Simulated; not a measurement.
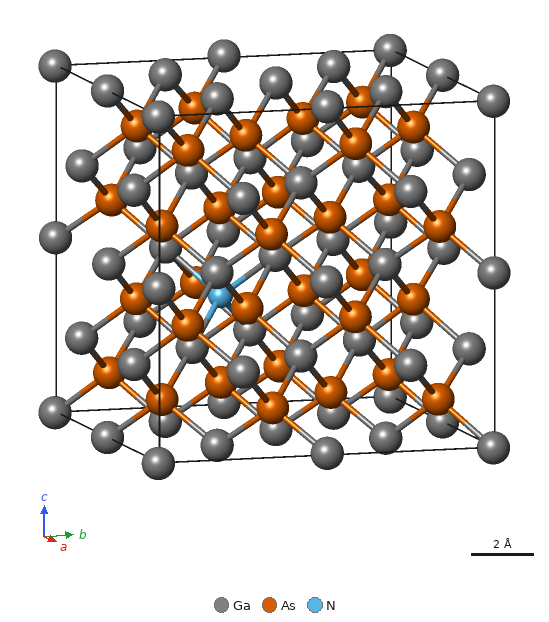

**Figure 1.** The structure as given in the input (ball-and-stick view of the cell of the calculation, seen slightly off an axis). An atom can appear more than once, as a periodic image. Near neighbours in the periodic cell (some may lie outside the picture): Ga has 4 As at 2.37 to 2.52 Å; Ga has 4 As at 2.40 to 2.50 Å and 1 N at 2.42 to 2.48 Å; As has 4 Ga at 2.37 to 2.52 Å; N has 4 Ga at 2.42 to 2.48 Å.

## Run report: Ga32As32N (charge −1), geometry relaxation (part 1 of 2)

The run: geometry relaxation of Ga32As32N (defect cell, 65 atoms in the cell, total charge −1). Method and program: DFT, PBEsol, PAW, plane waves.

The input:
```yaml
crystal:
  lattice:
    - [11.320000, 0.000000, 0.000000]
    - [0.000000, 11.320000, 0.000000]
    - [0.000000, 0.000000, 11.320000]
  atoms:
    - { symbol: Ga, position: [0.999380, 0.996606, 0.998129] }
    - { symbol: Ga, position: [0.999091, 0.998177, 0.502694] }
    - { symbol: Ga, position: [0.000925, 0.500243, 0.004931] }
    - { symbol: Ga, position: [0.996839, 0.499313, 0.498981] }
    - { symbol: Ga, position: [0.498032, 0.999475, 0.999435] }
    - { symbol: Ga, position: [0.498339, 0.003119, 0.500157] }
    - { symbol: Ga, position: [0.502688, 0.500531, 0.000578] }
    - { symbol: Ga, position: [0.502334, 0.498392, 0.503223] }
    - { symbol: Ga, position: [0.248632, 0.248697, 0.998284] }
    - { symbol: Ga, position: [0.250562, 0.249187, 0.501247] }
    - { symbol: Ga, position: [0.251823, 0.750177, 0.999726] }
    - { symbol: Ga, position: [0.250246, 0.748883, 0.500913] }
    - { symbol: Ga, position: [0.750446, 0.248848, 0.002581] }
    - { symbol: Ga, position: [0.747003, 0.249202, 0.500478] }
    - { symbol: Ga, position: [0.749751, 0.752221, 0.000344] }
    - { symbol: Ga, position: [0.749517, 0.749961, 0.501874] }
    - { symbol: Ga, position: [0.250446, 0.998535, 0.249722] }
    - { symbol: Ga, position: [0.250527, 0.999882, 0.746803] }
    - { symbol: Ga, position: [0.249872, 0.500507, 0.251266] }
    - { symbol: Ga, position: [0.251081, 0.500857, 0.748040] }
    - { symbol: Ga, position: [0.751180, 0.000706, 0.247232] }
    - { symbol: Ga, position: [0.750903, 0.000879, 0.749949] }
    - { symbol: Ga, position: [0.749722, 0.498551, 0.248822] }
    - { symbol: Ga, position: [0.749361, 0.499233, 0.748639] }
    - { symbol: Ga, position: [0.002021, 0.249318, 0.250910] }
    - { symbol: Ga, position: [0.997338, 0.250711, 0.750958] }
    - { symbol: Ga, position: [0.999588, 0.749460, 0.247325] }
    - { symbol: Ga, position: [0.999181, 0.749861, 0.748984] }
    - { symbol: Ga, position: [0.498006, 0.252273, 0.247911] }
    - { symbol: Ga, position: [0.498796, 0.250036, 0.751489] }
    - { symbol: Ga, position: [0.499325, 0.750713, 0.247271] }
    - { symbol: Ga, position: [0.499963, 0.748347, 0.748579] }
    - { symbol: As, position: [0.120087, 0.121538, 0.125310] }
    - { symbol: As, position: [0.122656, 0.127405, 0.623698] }
    - { symbol: As, position: [0.128825, 0.627310, 0.122826] }
    - { symbol: As, position: [0.123269, 0.624151, 0.624030] }
    - { symbol: As, position: [0.625034, 0.123170, 0.122143] }
    - { symbol: As, position: [0.623334, 0.123437, 0.622449] }
    - { symbol: As, position: [0.622278, 0.627817, 0.119334] }
    - { symbol: As, position: [0.626375, 0.624076, 0.625521] }
    - { symbol: As, position: [0.377784, 0.375769, 0.123903] }
    - { symbol: As, position: [0.373770, 0.372386, 0.626997] }
    - { symbol: As, position: [0.376525, 0.876936, 0.123627] }
    - { symbol: As, position: [0.373332, 0.879018, 0.627556] }
    - { symbol: As, position: [0.877944, 0.375395, 0.123639] }
    - { symbol: As, position: [0.873288, 0.373184, 0.624310] }
    - { symbol: As, position: [0.875287, 0.870288, 0.125935] }
    - { symbol: As, position: [0.876705, 0.874505, 0.624390] }
    - { symbol: As, position: [0.371447, 0.124410, 0.375309] }
    - { symbol: As, position: [0.376781, 0.125071, 0.874670] }
    - { symbol: As, position: [0.374201, 0.624026, 0.376839] }
    - { symbol: As, position: [0.373350, 0.621053, 0.873648] }
    - { symbol: As, position: [0.874850, 0.122960, 0.373084] }
    - { symbol: As, position: [0.873849, 0.124047, 0.877510] }
    - { symbol: As, position: [0.874158, 0.623223, 0.374709] }
    - { symbol: As, position: [0.879237, 0.622876, 0.874981] }
    - { symbol: As, position: [0.127685, 0.378269, 0.375080] }
    - { symbol: As, position: [0.123549, 0.375484, 0.878083] }
    - { symbol: As, position: [0.127314, 0.873576, 0.375167] }
    - { symbol: As, position: [0.126953, 0.874736, 0.873139] }
    - { symbol: As, position: [0.624054, 0.377419, 0.373587] }
    - { symbol: As, position: [0.624292, 0.373404, 0.873111] }
    - { symbol: As, position: [0.624314, 0.873515, 0.377485] }
    - { symbol: As, position: [0.626566, 0.873277, 0.874596] }
    - { symbol: N, position: [0.376113, 0.374104, 0.373710] }
  symmetry: { detect: false }
kpoints:
  mp_grid: { grid: [1, 1, 1], shift: [0.25, 0.25, 0.25] }
hamiltonian:
  xc: pbesol
total_charge: -1
scf:
  occupations: { method: fermi_dirac, width: 0.01 }
relax:
  f_tol: 0.03
  max_steps: 80
  escape_saddle: false
  adjacent_minimum: "off"
output:
  forces: true
  eigenvalues: true
  populations: true
  charged_corrections: { epsilon: 12.9 }
  write_density: true
  write_potential: true
  elf: true
  volumetric_format: npy
```

Launched with:
```bash
dft run in.yaml --threads 4 --pin off --max-ram 42750MiB --runs-dir r --events-out ev --progress --plain --backend cuda --devices 0, --max-vram 37GiB
```

Output:
```
Pseudopotentials: kind: paw
Functional definition: PBEsol
  exchange = pbesol_x
  correlation = pbesol_c
Crystal: 65 atoms, lattice volume = 1450.572 Å³
Basis set: ecut = 420 eV, 28353 PW (Γ), exchange–correlation on 160×160×160 points (8 copies of the dense FFT grid, shifted against one another)
Bands: 542, of which v1, the nominal top of the filled ones, is band 451 counted from 1 (450 counted from 0)
Symmetry: 1 space group operations
k-points: 1
Non-local potential: Ga, projectors of the file, l = 0: 2, l = 1: 2, l = 2: 3, l = 3: 1
Non-local potential: As, projectors of the file, l = 0: 2, l = 1: 2, l = 2: 3, l = 3: 1
Non-local potential: N, projectors of the file, l = 0: 2, l = 1: 2, l = 2: 1
PAW form: soft (Blöchl's): semilocal exchange-correlation on the pseudo side does not see the compensation charge
PAW frozen core: Ga, regenerated for the run's functional, and the local potential with it (the file was generated under x = pbe(κ = 0.804, μ = 0.2195149727645171), c = pbe(β = 0.06672455060314922))
PAW frozen core: As, regenerated for the run's functional, and the local potential with it (the file was generated under x = pbe(κ = 0.804, μ = 0.2195149727645171), c = pbe(β = 0.06672455060314922))
PAW frozen core: N, regenerated for the run's functional, and the local potential with it (the file was generated under x = pbe(κ = 0.804, μ = 0.2195149727645171), c = pbe(β = 0.06672455060314922))
PAW one-centre angular grid: Ga, 590 points (default); XC on 64 Gauss nodes
PAW one-centre angular grid: As, 590 points (default); XC on 64 Gauss nodes
PAW one-centre angular grid: N, 110 points (default); XC on 64 Gauss nodes
Initial density: superposition of atomic densities (neutral atoms scaled as one to the charged cell's electrons: chi_scale 0, normalization atom), corrected by the library's trained network
Initial wavefunctions: pseudopotential atomic-orbital guess
Functional: x = pbesol(κ = 0.804, μ = 0.12345679012345678), c = pbesol(β = 0.046)
SCF iter   1: F=—  HF=-274183.994936 eV  |F-HF|=—  |Δ(HF+E_count)|=         —  Δρ=8.44e-3  dr2=8.34e-1  ethr=1.77e-3  ⟨swp⟩=6.0  Hψ=1937  notcnv=0
preconditioner: auto → LDOS  [metal: Δε(μ)=0.016 eV  Ē_g=14.199 eV  σ=0.010 eV  W_gap=0.39  n_scr=388 (ndim 8)  ℏωp=23.5 eV  f_vac=0.088  D(μ)=85.02/eV (n_scr^D=846)  β→1.0]
SCF iter   2: F=—  HF=-274183.864714 eV  |F-HF|=—  |Δ(HF+E_count)|=   1.30e-1  Δρ=1.31e-2  dr2=1.24e0  ethr=9.25e-5  ⟨swp⟩=3.0  Hψ=1086  notcnv=0  defer=85
SCF iter   3: F=—  HF=-274183.813082 eV  |F-HF|=—  |Δ(HF+E_count)|=   5.16e-2  Δρ=1.29e-2  dr2=1.10e0  ethr=9.25e-5  ⟨swp⟩=3.0  Hψ=774  notcnv=0  defer=85
SCF iter   4: F=—  HF=-274183.699462 eV  |F-HF|=—  |Δ(HF+E_count)|=   1.14e-1  Δρ=6.21e-3  dr2=6.06e-1  ethr=9.25e-5  ⟨swp⟩=2.0  Hψ=594  notcnv=0  defer=85
SCF iter   5: F=—  HF=-274183.634350 eV  |F-HF|=—  |Δ(HF+E_count)|=   6.51e-2  Δρ=6.70e-4  dr2=2.27e-2  ethr=6.72e-5  ⟨swp⟩=2.0  Hψ=632  notcnv=0  defer=85
SCF iter   6: F=—  HF=-274183.635026 eV  |F-HF|=—  |Δ(HF+E_count)|=   6.76e-4  Δρ=2.06e-3  dr2=2.60e-2  ethr=2.52e-6  ⟨swp⟩=2.0  Hψ=594  notcnv=0  defer=85
SCF iter   7: F=—  HF=-274183.636785 eV  |F-HF|=—  |Δ(HF+E_count)|=   1.76e-3  Δρ=1.71e-3  dr2=1.82e-2  ethr=2.52e-6  ⟨swp⟩=2.0  Hψ=589  notcnv=0  defer=85
SCF iter   8: F=—  HF=-274183.635196 eV  |F-HF|=—  |Δ(HF+E_count)|=   1.59e-3  Δρ=1.21e-3  dr2=9.04e-3  ethr=2.01e-6  ⟨swp⟩=1.0  Hψ=457  notcnv=0  defer=85
SCF iter   9: F=—  HF=-274183.634893 eV  |F-HF|=—  |Δ(HF+E_count)|=   3.03e-4  Δρ=1.78e-4  dr2=5.73e-4  ethr=1.00e-6  ⟨swp⟩=1.0  Hψ=457  notcnv=0  defer=85
SCF iter  10: F=—  HF=-274183.634881 eV  |F-HF|=—  |Δ(HF+E_count)|=   1.27e-5  Δρ=1.15e-4  dr2=3.30e-4  ethr=6.35e-8  ⟨swp⟩=2.0  Hψ=458  notcnv=0  defer=85
SCF iter  11: F=—  HF=-274183.634868 eV  |F-HF|=—  |Δ(HF+E_count)|=   1.29e-5  Δρ=1.67e-4  dr2=2.78e-4  ethr=3.66e-8  ⟨swp⟩=2.0  Hψ=589  notcnv=0  defer=85
SCF iter  12: F=—  HF=-274183.634854 eV  |F-HF|=—  |Δ(HF+E_count)|=   1.36e-5  Δρ=6.30e-5  dr2=7.22e-5  ethr=3.08e-8  ⟨swp⟩=2.0  Hψ=589  notcnv=0  defer=85
SCF iter  13: F=—  HF=-274183.634852 eV  |F-HF|=—  |Δ(HF+E_count)|=   2.26e-6  Δρ=3.45e-5  dr2=3.05e-5  ethr=8.00e-9  ⟨swp⟩=2.0  Hψ=589  notcnv=0  defer=85
SCF iter  14: F=-274183.634838 eV  HF=-274183.634851 eV  |F-HF|=1.28e-5  |Δ(HF+E_count)|=   8.75e-7  Δρ=2.39e-5  dr2=1.55e-5  ethr=2.49e-9  ⟨swp⟩=16.0  Hψ=5280  notcnv=0
SCF 1 converged in 14 iterations: F = -274183.634838 eV  dr2 = 1.55e-5
  greatest PAW one-centre occupation: 0.999 electrons in one spin orbital (limit 2), on the As atom at site 40 (counted from 0), in its partial waves of l = 2
relax step   1: F+E_penalty+E_count = -274183.63483821 eV  Δ(F+E_penalty+E_count) = +0.000e0 eV  max|allowed force component| = 1.070e0 eV/Å  Δτ_max = 0.0000 Å  (14 SCF iters, dr2 threshold 2.25e-5 eV, accepted)
Initial density: handed on by an earlier stage of this run
Initial wavefunctions: those handed on with the density
iter 1 solved again at ethr=5.17e-5 eV; its pass at ethr=3.10e-3 eV (dr2=4.66e-1 eV) is discarded
SCF iter   1: F=—  HF=-274184.637492 eV  |F-HF|=—  |Δ(HF+E_count)|=         —  Δρ=6.54e-3  dr2=5.05e-1  ethr=5.17e-5  ⟨swp⟩=1.0  Hψ=1576  notcnv=0  defer=85
preconditioner: auto → LDOS  [metal: Δε(μ)=0.009 eV  Ē_g=14.339 eV  σ=0.010 eV  W_gap=0.22  n_scr=388 (ndim 8)  ℏωp=23.5 eV  f_vac=0.069  D(μ)=95.06/eV (n_scr^D=1020)  β→1.0]
SCF iter   2: F=—  HF=-274184.609662 eV  |F-HF|=—  |Δ(HF+E_count)|=   2.78e-2  Δρ=6.87e-3  dr2=4.42e-1  ethr=5.17e-5  ⟨swp⟩=3.0  Hψ=891  notcnv=0  defer=85
SCF iter   3: F=—  HF=-274184.631413 eV  |F-HF|=—  |Δ(HF+E_count)|=   2.18e-2  Δρ=9.68e-3  dr2=6.90e-1  ethr=4.91e-5  ⟨swp⟩=2.0  Hψ=605  notcnv=0  defer=85
relax step   2: F+E_penalty+E_count = -274184.56405466 eV  Δ(F+E_penalty+E_count) = -9.292e-1 eV  max|allowed force component| = 7.518e-1 eV/Å  Δτ_max = 0.1735 Å  (26 SCF iters, dr2 threshold 7.15e-5 eV, accepted)
preconditioner: auto → LDOS  [metal: Δε(μ)=0.012 eV  Ē_g=14.347 eV  σ=0.010 eV  W_gap=0.30  n_scr=388 (ndim 8)  ℏωp=23.5 eV  f_vac=0.070  D(μ)=90.97/eV (n_scr^D=924)  β→1.0]
relax step   3: F+E_penalty+E_count = -274185.03559103 eV  Δ(F+E_penalty+E_count) = -4.715e-1 eV  max|allowed force component| = 2.970e-1 eV/Å  Δτ_max = 0.1949 Å  (22 SCF iters, dr2 threshold 3.53e-5 eV, accepted)
preconditioner: auto → LDOS  [metal: Δε(μ)=0.006 eV  Ē_g=14.360 eV  σ=0.010 eV  W_gap=0.16  n_scr=388 (ndim 8)  ℏωp=23.5 eV  f_vac=0.069  D(μ)=97.51/eV (n_scr^D=1020)  β→1.0]
relax step   4: F+E_penalty+E_count = -274185.17789032 eV  Δ(F+E_penalty+E_count) = -1.423e-1 eV  max|allowed force component| = 3.187e-1 eV/Å  Δτ_max = 0.1928 Å  (16 SCF iters, dr2 threshold 1.38e-5 eV, accepted)
preconditioner: auto → LDOS  [metal: Δε(μ)=0.004 eV  Ē_g=14.350 eV  σ=0.010 eV  W_gap=0.10  n_scr=388 (ndim 8)  ℏωp=23.5 eV  f_vac=0.069  D(μ)=98.91/eV (n_scr^D=1044)  β→1.0]
relax step   5: F+E_penalty+E_count = -274185.24727615 eV  Δ(F+E_penalty+E_count) = -6.939e-2 eV  max|allowed force component| = 6.298e-2 eV/Å  Δτ_max = 0.0633 Å  (19 SCF iters, dr2 threshold 1.58e-5 eV, accepted)
preconditioner: auto → LDOS  [metal: Δε(μ)=0.004 eV  Ē_g=14.343 eV  σ=0.010 eV  W_gap=0.09  n_scr=388 (ndim 8)  ℏωp=23.5 eV  f_vac=0.069  D(μ)=99.21/eV (n_scr^D=1044)  β→1.0]
SCF iter  15: F=—  HF=-274185.250601 eV  |F-HF|=—  |Δ(HF+E_count)|=   3.74e-6  Δρ=2.56e-5  dr2=2.31e-5  ethr=4.31e-9  ⟨swp⟩=2.0  Hψ=749  notcnv=0  defer=85
SCF iter  16: F=—  HF=-274185.250600 eV  |F-HF|=—  |Δ(HF+E_count)|=   1.76e-6  Δρ=1.99e-5  dr2=1.52e-5  ethr=2.56e-9  ⟨swp⟩=2.0  Hψ=749  notcnv=0  defer=85
SCF iter  17: F=—  HF=-274185.250599 eV  |F-HF|=—  |Δ(HF+E_count)|=   8.12e-7  Δρ=1.64e-5  dr2=1.25e-5  ethr=1.68e-9  ⟨swp⟩=2.0  Hψ=749  notcnv=0  defer=85
SCF iter  18: F=—  HF=-274185.250598 eV  |F-HF|=—  |Δ(HF+E_count)|=   6.62e-7  Δρ=1.48e-5  dr2=9.37e-6  ethr=1.39e-9  ⟨swp⟩=2.0  Hψ=749  notcnv=0  defer=85
SCF iter  19: F=—  HF=-274185.250597 eV  |F-HF|=—  |Δ(HF+E_count)|=   7.74e-7  Δρ=1.28e-5  dr2=6.15e-6  ethr=1.04e-9  ⟨swp⟩=2.0  Hψ=627  notcnv=0  defer=85
SCF iter  20: F=—  HF=-274185.250597 eV  |F-HF|=—  |Δ(HF+E_count)|=   2.96e-7  Δρ=1.15e-5  dr2=4.60e-6  ethr=6.81e-10  ⟨swp⟩=2.0  Hψ=627  notcnv=0  defer=85
SCF iter  21: F=—  HF=-274185.250597 eV  |F-HF|=—  |Δ(HF+E_count)|=   1.44e-7  Δρ=1.09e-5  dr2=3.56e-6  ethr=5.10e-10  ⟨swp⟩=2.0  Hψ=608  notcnv=0  defer=85
SCF iter  22: F=—  HF=-274185.250597 eV  |F-HF|=—  |Δ(HF+E_count)|=   1.25e-7  Δρ=9.46e-6  dr2=2.72e-6  ethr=3.95e-10  ⟨swp⟩=2.0  Hψ=467  notcnv=0  defer=85
SCF iter  23: F=—  HF=-274185.250597 eV  |F-HF|=—  |Δ(HF+E_count)|=   1.12e-7  Δρ=9.07e-6  dr2=2.19e-6  ethr=3.01e-10  ⟨swp⟩=1.0  Hψ=457  notcnv=0  defer=85
SCF iter  24: F=—  HF=-274185.250596 eV  |F-HF|=—  |Δ(HF+E_count)|=   1.14e-7  Δρ=7.91e-6  dr2=1.48e-6  ethr=2.42e-10  ⟨swp⟩=2.0  Hψ=489  notcnv=0  defer=85
SCF iter  25: F=—  HF=-274185.250596 eV  |F-HF|=—  |Δ(HF+E_count)|=   2.07e-8  Δρ=7.22e-6  dr2=1.23e-6  ethr=1.64e-10  ⟨swp⟩=1.0  Hψ=457  notcnv=0  defer=85
SCF iter  26: F=—  HF=-274185.250596 eV  |F-HF|=—  |Δ(HF+E_count)|=   9.90e-9  Δρ=6.52e-6  dr2=1.02e-6  ethr=1.36e-10  ⟨swp⟩=2.0  Hψ=467  notcnv=0  defer=85
SCF iter  27: F=—  HF=-274185.250596 eV  |F-HF|=—  |Δ(HF+E_count)|=   2.63e-8  Δρ=5.46e-6  dr2=7.64e-7  ethr=1.13e-10  ⟨swp⟩=2.0  Hψ=748  notcnv=0  defer=85
SCF iter  28: F=—  HF=-274185.250596 eV  |F-HF|=—  |Δ(HF+E_count)|=   1.79e-8  Δρ=4.59e-6  dr2=5.58e-7  ethr=8.47e-11  ⟨swp⟩=1.0  Hψ=457  notcnv=0  defer=85
SCF iter  29: F=—  HF=-274185.250596 eV  |F-HF|=—  |Δ(HF+E_count)|=   1.64e-8  Δρ=3.55e-6  dr2=3.58e-7  ethr=6.19e-11  ⟨swp⟩=2.0  Hψ=462  notcnv=0  defer=85
SCF iter  30: F=—  HF=-274185.250596 eV  |F-HF|=—  |Δ(HF+E_count)|=   1.64e-8  Δρ=2.90e-6  dr2=2.37e-7  ethr=3.97e-11  ⟨swp⟩=2.0  Hψ=462  notcnv=0  defer=85
SCF iter  31: F=—  HF=-274185.250596 eV  |F-HF|=—  |Δ(HF+E_count)|=   1.16e-8  Δρ=2.19e-6  dr2=1.41e-7  ethr=2.63e-11  ⟨swp⟩=2.0  Hψ=607  notcnv=0  defer=85
SCF iter  32: F=-274185.250596 eV  HF=-274185.250596 eV  |F-HF|=6.19e-8  |Δ(HF+E_count)|=   3.00e-8  Δρ=1.55e-6  dr2=7.13e-8  ethr=1.11e-11  ⟨swp⟩=15.0  Hψ=3745  notcnv=0
SCF 6 converged in 32 iterations: F = -274185.250596 eV  dr2 = 7.13e-8
  greatest PAW one-centre occupation: 0.999 electrons in one spin orbital (limit 2), on the As atom at site 56 (counted from 0), in its partial waves of l = 2
relax step   6: F+E_penalty+E_count = -274185.25059625 eV  Δ(F+E_penalty+E_count) = -3.320e-3 eV  max|allowed force component| = 2.487e-2 eV/Å  Δτ_max = 0.0163 Å  (32 SCF iters, accepted)
```

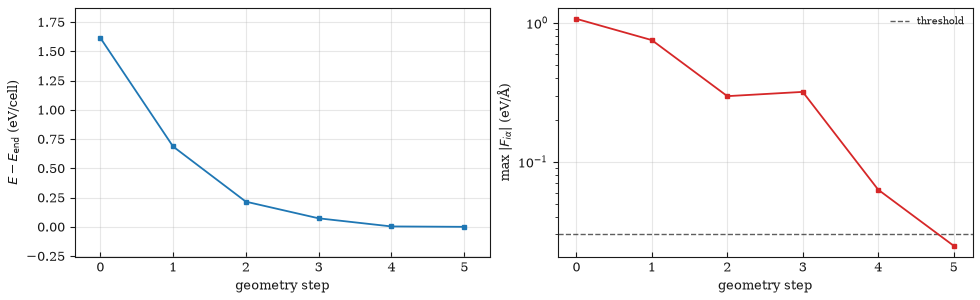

**Figure 2.** Progress of the relaxation, step by step (the first geometry is step 0 here and step 1 in the log).

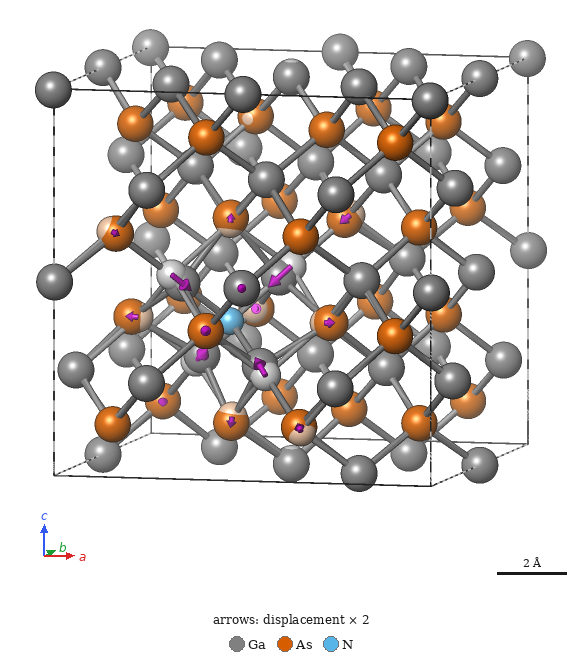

**Figure 3.** Start (faint) and end (solid) with the displacements as pink arrows, magnified 2 times (ball-and-stick view of the cell of the calculation (origin shifted), seen slightly off an axis). After 5 geometry steps the energy has fallen by 1.616 eV per cell of the calculation. Largest force component: 1.1 eV/Å at the start, 0.025 eV/Å at the end. The atom that moves furthest is Ga8 (0.48 Å). Largest moves by element: Ga 0.48 Å, As 0.21 Å, N 0.04 Å. The cell doesn't change. Among the contacts that change: Ga10–N65 2.471 → 2.030 Å, Ga8–N65 2.484 → 2.046 Å, Ga19–N65 2.452 → 2.030 Å, Ga29–N65 2.415 → 2.032 Å. Among the angles that change: Ga8–As51–Ga19 110.1° → 84.6°, Ga10–As57–Ga19 110.7° → 85.1°, Ga8–As42–Ga10 109.7° → 84.2°. (Atoms are counted from 1 in the order of the input.)

The PBEsol relaxation behind this (65 atoms in its input) took 32 s of wall time on one NVIDIA H100 GPU, with 4 threads of AMD EPYC 7R13. The host was shared with other jobs. The program was a development build.
